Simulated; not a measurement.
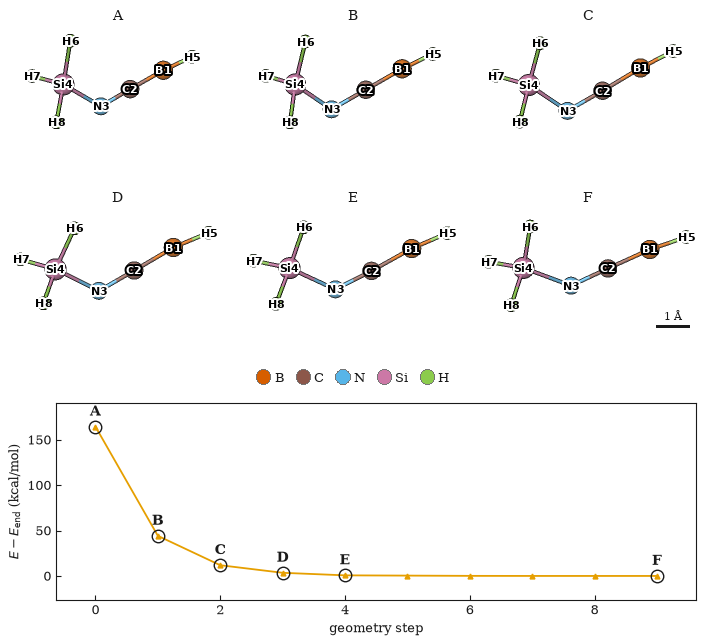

Frames of a relaxation of CH₄BNSi, marked on the history of the run. Style: ball-and-stick. Shown at a tilt.



Theory: RKS PBE-D4/def2-SVP.

The input:
```yaml
crystal:
  periodic: [false, false, false]
  atoms:
    - {symbol: B, position_ang: [-0.004845, 1.910368, -0.547060]}
    - {symbol: C, position_ang: [-0.134276, 0.758319, -0.708262]}
    - {symbol: N, position_ang: [-0.254533, -0.261357, -0.871507]}
    - {symbol: Si, position_ang: [0.029132, -1.130388, 0.421076]}
    - {symbol: H, position_ang: [0.080190, 2.877010, -0.499546]}
    - {symbol: H, position_ang: [0.455260, -0.494624, 1.819408]}
    - {symbol: H, position_ang: [-1.348332, -1.734496, 0.534485]}
    - {symbol: H, position_ang: [1.177404, -1.924834, -0.148595]}
basis:
  gaussian: {orbitals: def2-SVP}
hamiltonian: {xc: pbe, dispersion: d4}
relax: {f_tol: 0.03, max_steps: 250}
```

Run as
```bash
dft run in.yaml --threads 2 --pin off --events-out ev --progress --plain --max-ram 4352MiB
```

Question: Describe the path.

Answer: The largest move after the best rigid fit is that of H5, 0.78 Å. Largest moves by element: H 0.78 Å, B 0.52 Å, Si 0.32 Å, C 0.26 Å, N 0.10 Å. Some distances before and after: C2–Si4 2.207 → 2.747 Å, B1–C2 1.170 → 1.407 Å, B1–H5 0.972 → 1.190 Å, C2–N3 1.040 → 1.247 Å. Among the angles between lasting bonds that change: C2–N3–Si4 112.9° → 128.8°, H7–Si4–H8 120.8° → 109.5°, N3–Si4–H6 123.0° → 113.9°. The energy falls by 164.4 kcal/mol in 9 geometry steps. The largest force component goes from 28 to 0.0084 eV/Å. The run took 17 s on 2 threads of Arm Neoverse V1, on a shared host. From step 0 to 1: H5 moves most (0.19 Å), energy −120.2 kcal/mol. From step 1 to 2: H5 moves most (0.19 Å), energy −32.4 kcal/mol. From step 2 to 3: H atoms move most (0.20 Å), energy −8.34 kcal/mol. From step 3 to 4: H6 moves most (0.20 Å), energy −2.82 kcal/mol. From step 4 to 9: H6 moves most (0.29 Å), energy −0.66 kcal/mol.

```
step  E − E(0), kcal/mol  largest force component, eV/Å
   0                0.00                        27.6857
   1             -120.23                         5.3548
   2             -152.58                         1.6365
   3             -160.92                         1.0166
   4             -163.73                         0.7917
   5             -164.02                         1.1509
   6             -164.30                         0.5063
   7             -164.38                         0.1122
   8             -164.39                         0.0442
   9             -164.39                         0.0084
```
